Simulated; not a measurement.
# Layer-resolved density of states of Se/Li(100)

The density of states of Se/Li(100), projected onto the atoms of each layer (PBE, 5 × 5 k-points in the plane). Symbols along the top name the layers, the dashed line is the Fermi level. The brightest or darkest 1 % of values share one colour.

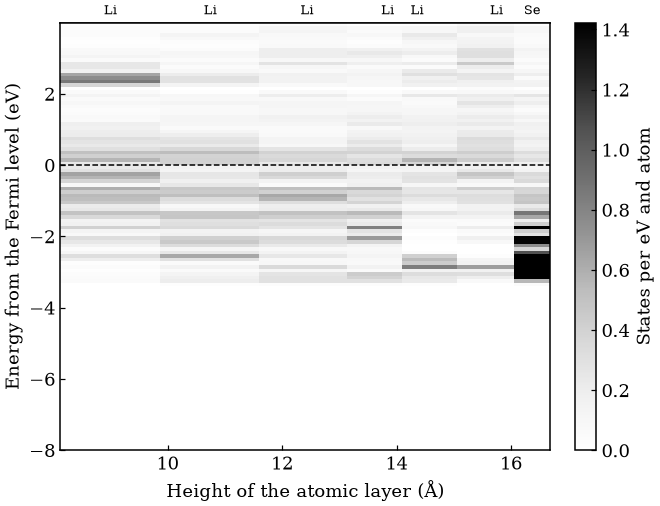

The filled Se states in this window gather around −2.8 eV: 84 % of them lie within 0.75 eV of it. Within 1 eV of the Fermi level the Li layer at 9.0 Å has the most states, 0.38 per eV and atom, and several layers, among them the Li one at 14.4 Å, the fewest, 0.25. There is one Se atom to 48.7 Å² of surface. Se sits on the upper face alone, at bridge sites; whether it would rather sit elsewhere isn't told here. The lower face is bare.

Values given without a source come from calculations.

Run time: 7.5 min on 4 threads of Arm Neoverse N1, shared host (relaxation of atoms and DOS, PBE, Li20Se, 21 atoms, k-mesh 5×5×1, cutoff 420 eV).
